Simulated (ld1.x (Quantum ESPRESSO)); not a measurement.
# Pseudopotential generation for Mg: PAW, PBE

Task: generate the file, and judge it by its errors in other configurations, its logarithmic derivatives, its ghosts and its cutoff.

Method: ld1.x (Quantum ESPRESSO) 7.5, PBE, scalar-relativistic.

### Step 1. The design

The settings as typed:

* element: magnesium (Mg, Z = 12)
* type: PAW
* frozen core: [He] 2s2
* valence charge: 8
* reference configuration: 2p6 3s1.5 3p0 (charge +0.5)
* partial waves: 3s (bound): rcut 2.60, rcutus 2.75 bohr; 3s channel at 3.09 Ry: rcut 2.60, rcutus 2.75 bohr; 2p (bound): rcut 1.00, rcutus 1.10 bohr; 3p (bound, empty): rcut 1.00, rcutus 1.10 bohr
* local potential: all-electron potential smoothed inside 1.35 bohr (lloc = -2)
* core correction: Bessel-smoothed model core inside 0.65 bohr
* augmentation charge: GAUSS, radius 0.70 bohr

### Step 2. Generating the potential

Input file Mg.in:

```
 &input
   title='Mg', zed=12., rel=1, dft='PBE', iswitch=3,
   config='[Ne] 3s1.5 3p0',
   nld=2, rlderiv=3.00, eminld=-6.0, emaxld=5.0, deld=0.02
 /
 &inputp
   pseudotype=3, lpaw=.true., tm=.true., lloc=-2, rcloc=1.35,
   nlcc=.true., new_core_ps=.true., rcore=0.65,
   which_augfun='GAUSS', rmatch_augfun=0.70,
   file_pseudopw='Mg.UPF', file_wfcaegen='ae.wfc', file_wfcncgen='nc.wfc', file_beta='beta', file_chi='chi', file_wfcusgen='us.wfc'
 /
4
3S  1  0   1.50   0.00  2.60  2.75  0.0
3S  1  0   0.00   3.09  2.60  2.75  0.0
2P  2  1   6.00   0.00  1.00  1.10  0.0
3P  3  1   0.00   0.00  1.00  1.10  0.0
 &test
   configts(1)='2p6 3s1.5 3p0'
 /
```

Started as:

```bash
ld1.x < Mg.in > Mg.out
```

What the program wrote to Mg.out (without the banner and most projector matrices):

```text
     Program LD1 v.7.5
     --------------------------- All-electron run ----------------------------

     Mg
     scalar relativistic calculation

     atomic number is 12.00
     dft =PBE   lsd =0 sic =0 latt =0  beta=0.20 tr2=1.0E-14
     Exchange-correlation= PBE
                           (   1   4   3   4   0   0   0)
     mesh =1129 r(mesh) = 100.99726 a.u. xmin = -7.00 dx = 0.01250
     1 Ry =  13.60569312 eV, c = 137.03599908

     n l     nl                  e(Ry)          e(Ha)          e(eV)
     1 0     1S 1( 2.00)       -92.9001       -46.4500     -1263.9699
     2 0     2S 1( 2.00)        -6.1817        -3.0909       -84.1068
     2 1     2P 1( 6.00)        -3.7391        -1.8695       -50.8725
     3 0     3S 1( 1.50)        -0.5821        -0.2910        -7.9196
     3 1     3P 1( 0.00)        -0.2970        -0.1485        -4.0412

     final scf error:  6.0E-16 reached in  24 iterations

     Etot =    -400.329531 Ry,    -200.164766 Ha,   -5446.760748 eV

     Ekin =     400.807332 Ry,     200.403666 Ha,    5453.261564 eV
     Encl =    -956.904496 Ry,    -478.452248 Ha,  -13019.348926 eV
     Eh   =     188.259528 Ry,      94.129764 Ha,    2561.401371 eV
     Exc  =     -32.491895 Ry,     -16.245948 Ha,    -442.074756 eV

     normalization and overlap integrals

     s(1S/1S) =  1.000000  <r> =   0.1306  <r2> =    0.0230  r(max) =   0.0854
     s(2S/2S) =  1.000000  <r> =   0.6969  <r2> =    0.5850  r(max) =   0.5434
     s(2P/2P) =  1.000000  <r> =   0.6887  <r2> =    0.6097  r(max) =   0.4796
     s(3S/3S) =  1.000000  <r> =   2.9549  <r2> =   10.1445  r(max) =   2.4660
     s(3P/3P) =  1.000000  <r> =   3.8914  <r2> =   17.8111  r(max) =   3.1271

     ------------------------ End of All-electron run ------------------------

     --------------------- Generating PAW atomic setup --------------------

      Generating local potential from pseudized AE potential:
      Matching radius rcloc =   1.3500
      Enforcing V''(0)=0 (lloc=-2)

      Local pseudo, rcloc= 1.337 Estimated cut-off energy=    17.45 Ry

      Computing core charge for nlcc:

       r > 0.66 : true rho core
      Core charge pseudized with two Bessel functions
      Integrated core pseudo-charge :   2.29
      Wfc-us  3S rcutus= 2.760  Estimated cut-off energy=     6.03 Ry
      Wfc-us  3S rcutus= 2.760  Estimated cut-off energy=    15.48 Ry
      Wfc-us  2P rcutus= 1.094  Estimated cut-off energy=    67.78 Ry
      Wfc-us  3P rcutus= 1.094  Estimated cut-off energy=   123.28 Ry

     Required augmentation: GAUSS   radius:    0.700000
     Message from routine us2paw:
     GAUSS augmentation functions are ususally harder than BESSEL; use BESSEL instead unless you have discontinuity in local potential

     Estimated PAW energy =  -95.052010 Ryd

     The PAW screened D coefficients
     0.71844     0.40034     0.00000     0.00000
     0.40034     0.60355     0.00000     0.00000
     0.00000     0.00000    -5.88782    -1.06098
     0.00000     0.00000    -1.06098    -0.30238

     The PAW descreened D coefficients (US)
    -1.30538     0.01113     0.00000     0.00000
     0.01113     1.19596     0.00000     0.00000
     0.00000     0.00000    -3.29721    -0.83454
     0.00000     0.00000    -0.83454    -0.30812

     ------------------- End of pseudopotential generation -------------------

     [... the all-electron block is printed once more ...]


     Computing logarithmic derivative in   2.99326
     Computing logarithmic derivative in   2.99326
     Computing the partial wave expansion
     R is outside the sphere for l=    0 j= 0.00
     R is outside the sphere for l=    0 j= 0.00
     R is outside the sphere for l=    1 j= 0.00
     R is outside the sphere for l=    1 j= 0.00

     ---------------------- Testing the pseudopotential ----------------------

     Mg
     scalar relativistic calculation

     atomic number is 12.00   valence charge is  8.00
     dft = SLA  PW   PBX  PBC   lsd =0 sic =0 latt =0  beta=0.20 tr2=1.0E-14
     mesh =1129 r(mesh) = 100.99726 xmin = -7.00 dx = 0.01250

     n l     nl             e AE (Ry)        e PS (Ry)    De AE-PS (Ry)
     2 1     2P   1( 6.00)       -3.73906       -3.73906        0.00000
     1 0     3S   1( 1.50)       -0.58208       -0.58208        0.00000
     3 1     3P   1( 0.00)       -0.29702       -0.29702       -0.00000

     eps = 2.0E-16  iter =  4

     Etot =    -400.329531 Ry,    -200.164766 Ha,   -5446.760748 eV
     Etotps =   -95.052014 Ry,     -47.526007 Ha,   -1293.248538 eV

     Ekin =      95.983270 Ry,      47.991635 Ha,    1305.918921 eV
     Encl =    -214.994743 Ry,    -107.497372 Ha,   -2925.152503 eV
     Ehrt =      56.451354 Ry,      28.225677 Ha,     768.059794 eV
     Ecxc =     -32.491895 Ry,     -16.245947 Ha,    -442.074750 eV
     (Ecc =      -3.365214 Ry,      -1.682607 Ha,     -45.786074 eV)

     ---------------------- End of pseudopotential test ----------------------
```

Run time: 2 s. Hardware: 1 thread, shared host. (Generation and the later configuration tests together.)

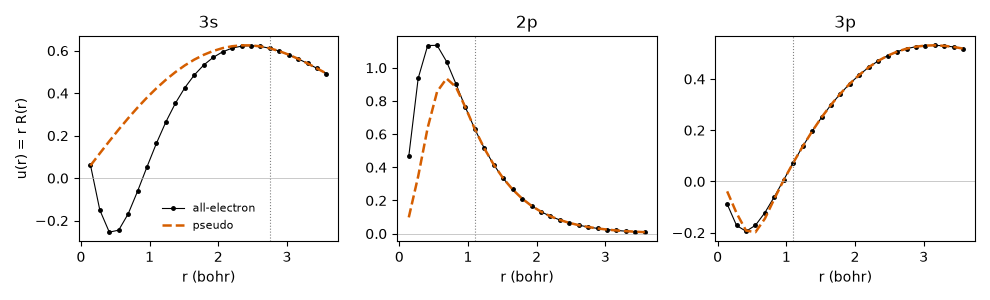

All-electron and pseudo partial waves (3s, 2p, 3p), with the matching radii dotted. The curves join 26 sampled radii.

### Step 3. Configuration tests

Input file Mg.test.in:

```
 &input
   title='Mg', zed=12., rel=1, dft='PBE', iswitch=2,
   config='[Ne] 3s1.5 3p0'
 /
 &test
   file_pseudo='Mg.UPF', nconf=8,
   configts(1)='2p6 3s1.5 3p0',
   configts(2)='2p6 3s2 3p0',
   configts(3)='2p6 3s1 3p0',
   configts(4)='2p6 3s0 3p0',
   configts(5)='2p5 3s2 3p0',
   configts(6)='2p6 3s0 3p1',
   configts(7)='2p6 3s1 3p1',
   configts(8)='2p6 3s0 3p2'
 /
```

Started as:

```bash
ld1.x < Mg.test.in > Mg.test.out
```

Mg.test.out, the pseudopotential blocks, each with the warnings that came before it:

```text
     ---------------------- Testing the pseudopotential ----------------------

     Mg
     scalar relativistic calculation

     atomic number is 12.00   valence charge is  8.00
     dft =SLA  PW   PBX  PBC   lsd =0 sic =0 latt =0  beta=0.20 tr2=1.0E-14
     mesh =1129 r(mesh) = 100.99726 xmin = -7.00 dx = 0.01250

     n l     nl             e AE (Ry)        e PS (Ry)    De AE-PS (Ry)
     2 1     2P   1( 6.00)       -3.73906       -3.73906        0.00000
     1 0     3S   1( 1.50)       -0.58208       -0.58208        0.00000
     3 1     3P   1( 0.00)       -0.29702       -0.29702       -0.00000

     eps = 1.0E-16  iter =  4

     Etot =    -400.329531 Ry,    -200.164766 Ha,   -5446.760749 eV
     Etotps =   -95.052014 Ry,     -47.526007 Ha,   -1293.248538 eV

     Ekin =      95.983270 Ry,      47.991635 Ha,    1305.918921 eV
     Encl =    -214.994743 Ry,    -107.497372 Ha,   -2925.152502 eV
     Ehrt =      56.451354 Ry,      28.225677 Ha,     768.059794 eV
     Ecxc =     -32.491895 Ry,     -16.245947 Ha,    -442.074750 eV
     (Ecc =      -3.365214 Ry,      -1.682607 Ha,     -45.786074 eV)

     ---------------------- End of pseudopotential test ----------------------

     Warning: n=2, l=1 expected 0 nodes, found 1
     ---------------------- Testing the pseudopotential ----------------------

     Mg
     scalar relativistic calculation

     atomic number is 12.00   valence charge is  8.00
     dft =SLA  PW   PBX  PBC   lsd =0 sic =0 latt =0  beta=0.20 tr2=1.0E-14
     mesh =1129 r(mesh) = 100.99726 xmin = -7.00 dx = 0.01250

     n l     nl             e AE (Ry)        e PS (Ry)    De AE-PS (Ry)
     2 1     2P   1( 6.00)       -3.42605       -3.42244       -0.00361
     1 0     3S   1( 2.00)       -0.34584       -0.34627        0.00043
     3 1     3P   1( 0.00)       -0.09776       -0.09754       -0.00022

     eps = 7.8E-15  iter = 16

     Etot =    -400.560618 Ry,    -200.280309 Ha,   -5449.904849 eV
     Etotps =   -95.283232 Ry,     -47.641616 Ha,   -1296.394418 eV
     dEtot_ae =      -0.231087 Ry
     dEtot_ps =      -0.231218 Ry,   Delta E=       0.000131 Ry

     Ekin =      96.302578 Ry,      48.151289 Ha,    1310.263327 eV
     Encl =    -217.721486 Ry,    -108.860743 Ha,   -2962.251731 eV
     Ehrt =      58.817696 Ry,      29.408848 Ha,     800.255516 eV
     Ecxc =     -32.682020 Ry,     -16.341010 Ha,    -444.661530 eV
     (Ecc =      -3.365214 Ry,      -1.682607 Ha,     -45.786074 eV)

     ---------------------- End of pseudopotential test ----------------------

     ---------------------- Testing the pseudopotential ----------------------

     Mg
     scalar relativistic calculation

     atomic number is 12.00   valence charge is  8.00
     dft =SLA  PW   PBX  PBC   lsd =0 sic =0 latt =0  beta=0.20 tr2=1.0E-14
     mesh =1129 r(mesh) = 100.99726 xmin = -7.00 dx = 0.01250

     n l     nl             e AE (Ry)        e PS (Ry)    De AE-PS (Ry)
     2 1     2P   1( 6.00)       -4.09209       -4.09673        0.00464
     1 0     3S   1( 1.00)       -0.83627       -0.83534       -0.00093
     3 1     3P   1( 0.00)       -0.51801       -0.51824        0.00023

     eps = 3.0E-15  iter = 10

     Etot =    -399.975562 Ry,    -199.987781 Ha,   -5441.944747 eV
     Etotps =   -94.698250 Ry,     -47.349125 Ha,   -1288.435335 eV
     dEtot_ae =       0.353970 Ry
     dEtot_ps =       0.353764 Ry,   Delta E=       0.000206 Ry

     Ekin =      95.489353 Ry,      47.744677 Ha,    1299.198838 eV
     Encl =    -211.832824 Ry,    -105.916412 Ha,   -2882.132393 eV
     Ehrt =      53.932412 Ry,      26.966206 Ha,     733.787846 eV
     Ecxc =     -32.287192 Ry,     -16.143596 Ha,    -439.289626 eV
     (Ecc =      -3.365214 Ry,      -1.682607 Ha,     -45.786074 eV)

     ---------------------- End of pseudopotential test ----------------------

     ---------------------- Testing the pseudopotential ----------------------

     Mg
     scalar relativistic calculation

     atomic number is 12.00   valence charge is  8.00
     dft =SLA  PW   PBX  PBC   lsd =0 sic =0 latt =0  beta=0.20 tr2=1.0E-14
     mesh =1129 r(mesh) = 100.99726 xmin = -7.00 dx = 0.01250

     n l     nl             e AE (Ry)        e PS (Ry)    De AE-PS (Ry)
     2 1     2P   1( 6.00)       -4.90276       -4.92136        0.01860  !
     1 0     3S   1( 0.00)       -1.34541       -1.34070       -0.00471
     3 1     3P   1( 0.00)       -0.94730       -0.94824        0.00094

     eps = 1.4E-15  iter = 10

     Etot =    -398.871176 Ry,    -199.435588 Ha,   -5426.918820 eV
     Etotps =   -93.596318 Ry,     -46.798159 Ha,   -1273.442777 eV
     dEtot_ae =       1.458355 Ry
     dEtot_ps =       1.455697 Ry,   Delta E=       0.002658 Ry

     Ekin =      93.900977 Ry,      46.950489 Ha,    1277.587878 eV
     Encl =    -204.249727 Ry,    -102.124863 Ha,   -2778.959105 eV
     Ehrt =      48.623265 Ry,      24.311632 Ha,     661.553218 eV
     Ecxc =     -31.870833 Ry,     -15.935416 Ha,    -433.624768 eV
     (Ecc =      -3.365214 Ry,      -1.682607 Ha,     -45.786074 eV)

     ---------------------- End of pseudopotential test ----------------------

     ---------------------- Testing the pseudopotential ----------------------

     Mg
     scalar relativistic calculation

     atomic number is 12.00   valence charge is  8.00
     dft =SLA  PW   PBX  PBC   lsd =0 sic =0 latt =0  beta=0.20 tr2=1.0E-14
     mesh =1129 r(mesh) = 100.99726 xmin = -7.00 dx = 0.01250

     n l     nl             e AE (Ry)        e PS (Ry)    De AE-PS (Ry)
     2 1     2P   1( 5.00)       -5.23439       -5.23170       -0.00269
     1 0     3S   1( 2.00)       -1.04395       -1.06260        0.01865  !
     3 1     3P   1( 0.00)       -0.66056       -0.65528       -0.00528  !

     eps = 5.6E-15  iter = 20

     Etot =    -396.257874 Ry,    -198.128937 Ha,   -5391.363029 eV
     Etotps =   -90.980933 Ry,     -45.490466 Ha,   -1237.858653 eV
     dEtot_ae =       4.071657 Ry
     dEtot_ps =       4.071081 Ry,   Delta E=       0.000576 Ry

     Ekin =      90.691134 Ry,      45.345567 Ha,    1233.915739 eV
     Encl =    -197.775476 Ry,     -98.887738 Ha,   -2690.872432 eV
     Ehrt =      47.094613 Ry,      23.547307 Ha,     640.754854 eV
     Ecxc =     -30.991204 Ry,     -15.495602 Ha,    -421.656813 eV
     (Ecc =      -3.365214 Ry,      -1.682607 Ha,     -45.786074 eV)

     ---------------------- End of pseudopotential test ----------------------

     ---------------------- Testing the pseudopotential ----------------------

     Mg
     scalar relativistic calculation

     atomic number is 12.00   valence charge is  8.00
     dft =SLA  PW   PBX  PBC   lsd =0 sic =0 latt =0  beta=0.20 tr2=1.0E-14
     mesh =1129 r(mesh) = 100.99726 xmin = -7.00 dx = 0.01250

     n l     nl             e AE (Ry)        e PS (Ry)    De AE-PS (Ry)
     2 1     2P   1( 6.00)       -4.22470       -4.23968        0.01498  !
     1 0     3S   1( 0.00)       -0.89735       -0.89260       -0.00474
     3 1     3P   1( 1.00)       -0.57386       -0.57427        0.00040

     eps = 8.3E-15  iter = 14

     Etot =    -399.654539 Ry,    -199.827269 Ha,   -5437.577007 eV
     Etotps =   -94.380306 Ry,     -47.190153 Ha,   -1284.109478 eV
     dEtot_ae =       0.674993 Ry
     dEtot_ps =       0.671709 Ry,   Delta E=       0.003284 Ry

     Ekin =      94.758005 Ry,      47.379003 Ha,    1289.248341 eV
     Encl =    -209.957647 Ry,    -104.978824 Ha,   -2856.619315 eV
     Ehrt =      52.999570 Ry,      26.499785 Ha,     721.095886 eV
     Ecxc =     -32.180234 Ry,     -16.090117 Ha,    -437.834391 eV
     (Ecc =      -3.365214 Ry,      -1.682607 Ha,     -45.786074 eV)

     ---------------------- End of pseudopotential test ----------------------

     ---------------------- Testing the pseudopotential ----------------------

     Mg
     scalar relativistic calculation

     atomic number is 12.00   valence charge is  8.00
     dft =SLA  PW   PBX  PBC   lsd =0 sic =0 latt =0  beta=0.20 tr2=1.0E-14
     mesh =1129 r(mesh) = 100.99726 xmin = -7.00 dx = 0.01250

     n l     nl             e AE (Ry)        e PS (Ry)    De AE-PS (Ry)
     2 1     2P   1( 6.00)       -3.57762       -3.58345        0.00583  !
     1 0     3S   1( 1.00)       -0.41683       -0.41555       -0.00128
     3 1     3P   1( 1.00)       -0.15220       -0.15247        0.00027

     eps = 5.2E-15  iter = 20

     Etot =    -400.304013 Ry,    -200.152006 Ha,   -5446.413551 eV
     Etotps =   -95.027000 Ry,     -47.513500 Ha,   -1292.908197 eV
     dEtot_ae =       0.025519 Ry
     dEtot_ps =       0.025015 Ry,   Delta E=       0.000504 Ry

     Ekin =      95.755428 Ry,      47.877714 Ha,    1302.818967 eV
     Encl =    -215.912587 Ry,    -107.956294 Ha,   -2937.640406 eV
     Ehrt =      57.689779 Ry,      28.844889 Ha,     784.909425 eV
     Ecxc =     -32.559619 Ry,     -16.279809 Ha,    -442.996183 eV
     (Ecc =      -3.365214 Ry,      -1.682607 Ha,     -45.786074 eV)

     ---------------------- End of pseudopotential test ----------------------

     ---------------------- Testing the pseudopotential ----------------------

     Mg
     scalar relativistic calculation

     atomic number is 12.00   valence charge is  8.00
     dft =SLA  PW   PBX  PBC   lsd =0 sic =0 latt =0  beta=0.20 tr2=1.0E-14
     mesh =1129 r(mesh) = 100.99726 xmin = -7.00 dx = 0.01250

     n l     nl             e AE (Ry)        e PS (Ry)    De AE-PS (Ry)
     2 1     2P   1( 6.00)       -3.71288       -3.72674        0.01386  !
     1 0     3S   1( 0.00)       -0.47341       -0.46884       -0.00457
     3 1     3P   1( 2.00)       -0.19565       -0.19576        0.00011

     eps = 5.7E-15  iter = 15

     Etot =    -400.032668 Ry,    -200.016334 Ha,   -5442.721724 eV
     Etotps =   -94.758692 Ry,     -47.379346 Ha,   -1289.257691 eV
     dEtot_ae =       0.296863 Ry
     dEtot_ps =       0.293322 Ry,   Delta E=       0.003541 Ry

     Ekin =      95.140813 Ry,      47.570406 Ha,    1294.456704 eV
     Encl =    -214.154144 Ry,    -107.077072 Ha,   -2913.715566 eV
     Ehrt =      56.720558 Ry,      28.360279 Ha,     771.722502 eV
     Ecxc =     -32.465919 Ry,     -16.232960 Ha,    -441.721332 eV
     (Ecc =      -3.365214 Ry,      -1.682607 Ha,     -45.786074 eV)

     ---------------------- End of pseudopotential test ----------------------
```

The tests as a table, with energies relative to 2p6 3s1.5 3p0. A star marks tests that logged a warning.

| valence configuration | charge | ΔE all-electron (eV) | error AE − PS (meV) |
| --- | --- | --- | --- |
| 2p6 3s2 3p0 * | 0 | -3.144 | +1.8 |
| 2p6 3s1 3p0 | +1 | 4.816 | +2.8 |
| 2p6 3s0 3p0 | +2 | 19.842 | +36 |
| 2p5 3s2 3p0 | +1 | 55.398 | +7.8 |
| 2p6 3s0 3p1 | +1 | 9.184 | +45 |
| 2p6 3s1 3p1 | 0 | 0.347 | +6.9 |
| 2p6 3s0 3p2 | 0 | 4.039 | +48 |

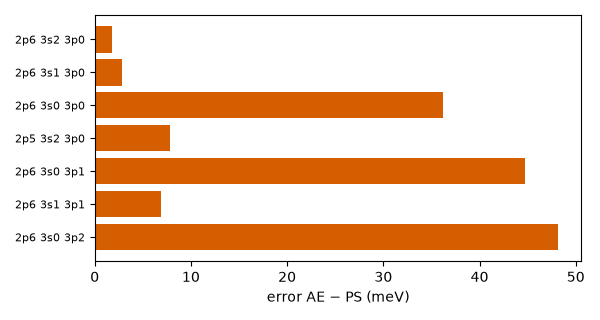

Error of the potential in each test configuration.

### Step 4. Does it scatter like the atom?

Taken from the files of the generation run. The phase is arctan(r·u′/u) with u = r·R, unwrapped, with energies in Ry. A pole is an energy at which the radial function vanishes at the test radius. The pseudo phase is shifted by a multiple of π to meet the all-electron one at the reference energy. Levels narrower than the energy grid can be missing from the poles. The last column is the largest difference on the grid between −1 and +1 Ry.

| channel | radius (bohr) | reference (Ry) | poles AE | poles PS | window around the reference with phases within 0.05 rad (Ry) | largest difference near zero (rad) |
| --- | --- | --- | --- | --- | --- | --- |
| s | 2.99 | -0.58 | 0.45 | 0.44 | the whole range | 0.002 |
| p | 2.99 | -0.30 | -3.73, 1.12 | -3.73, 1.12 | the whole range | 0.000 |

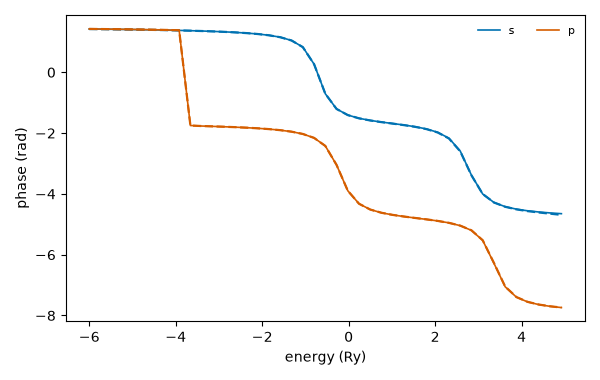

Phases by channel: all-electron solid, pseudo dashed.

### Step 5. Cutoff and ghost test in a Bessel basis

A separate test, outside the generator: the pseudo-atom's Hamiltonian at the reference potential is diagonalised in spherical Bessel functions j_l(qr) that vanish at 20 bohr, with q² up to the cutoff.

All-electron valence levels (Ry): 3s -0.5821, 2p -3.7391, 3p -0.2970. The lowest levels of each channel (Ry) by cutoff; the last column sums, over occupied levels, occupation times the distance from the level at 400 Ry. A positive value at high cutoff is not a bound level.

| cutoff (Ry) | s #1 | p #1 | p #2 | d #1 | f #1 | Σ f·Δε (mRy) |
| --- | --- | --- | --- | --- | --- | --- |
| 8 | -0.5820 | -1.4499 | -0.1745 | -0.0568 | 0.0310 | 13735.0 |
| 18 | -0.5821 | -2.9848 | -0.2464 | -0.0570 | 0.0310 | 4526.0 |
| 35 | -0.5821 | -3.6488 | -0.2772 | -0.0570 | 0.0310 | 541.9 |
| 60 | -0.5821 | -3.7356 | -0.2894 | -0.0570 | 0.0310 | 20.9 |
| 70 | -0.5821 | -3.7381 | -0.2929 | -0.0570 | 0.0310 | 5.8 |
| 100 | -0.5821 | -3.7387 | -0.2969 | -0.0570 | 0.0310 | 2.3 |
| 120 | -0.5821 | -3.7390 | -0.2970 | -0.0570 | 0.0310 | 0.6 |
| 160 | -0.5821 | -3.7390 | -0.2970 | -0.0570 | 0.0310 | 0.4 |
| 400 | -0.5821 | -3.7391 | -0.2970 | -0.0570 | 0.0310 | 0.0 |

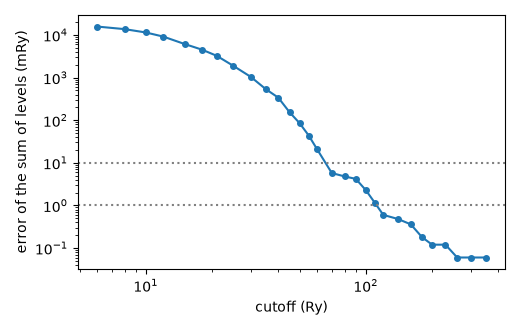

Occupation-weighted error of the valence levels against the cutoff; the dotted lines mark 10 and 1 mRy.

The sum stays within 10 mRy from 70 Ry and within 1 mRy from 120 Ry. The sum leaves out empty levels, which can need more. Ghost test: no level below the all-electron spectrum of its channel (s, p, d, f tested).

### Step 6. Summary of results

| quantity | value |
| --- | --- |
| cutoffs for 10 and 1 mRy, occupied levels | 70 Ry and 120 Ry |
| bound ghosts | none found |
| largest test error (AE − PS) | +48 meV, for 2p6 3s0 3p2 |
| largest phase difference near zero energy, channels read | 0.002 rad |
| lowest eigenvalue of the overlap (Bessel basis) | 0.383 (p) |

The worst unpolarised test, 2p6 3s0 3p2, is off by 48 meV on 4.0 eV; by total energies transferability rates as fair. By its cutoff, 70 Ry for the looser tolerance, it is of middling hardness. The slowest occupied level is 2p: taken alone it needs 70 Ry to come within 1 mRy, against 6 Ry or less for 3s. It is free of bound ghosts as far as tested. Near zero energy the phases of the channels with partial waves agree within 0.002 rad.
